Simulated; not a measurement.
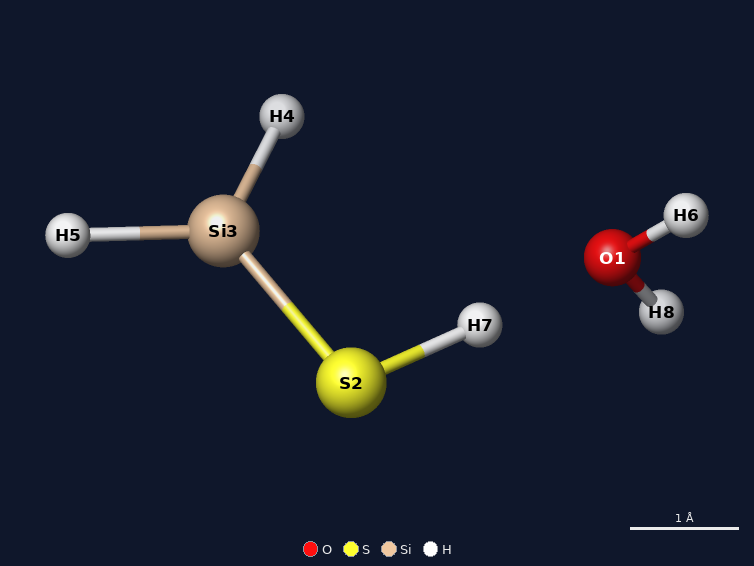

Numbered structure. Charge +1, singlet. The computed structure is the end point of a PBE0-D4/def2-TZVP optimisation. No frequency run is at hand to confirm it as a minimum.

Which atoms are bonded, and how long are the bonds?

```tsv
bond	length (Å)
O1–H6	0.964
O1–H8	0.964
S2–Si3	2.004
S2–H7	1.440
Si3–H4	1.473
Si3–H5	1.471
```

Run time: the PBE0-D4/def2-TZVP run behind this (8 atoms in its input) took 37 s on 2 threads of Intel Xeon Platinum 8375C. The host was shared, so the time is rough. The program was a development build.
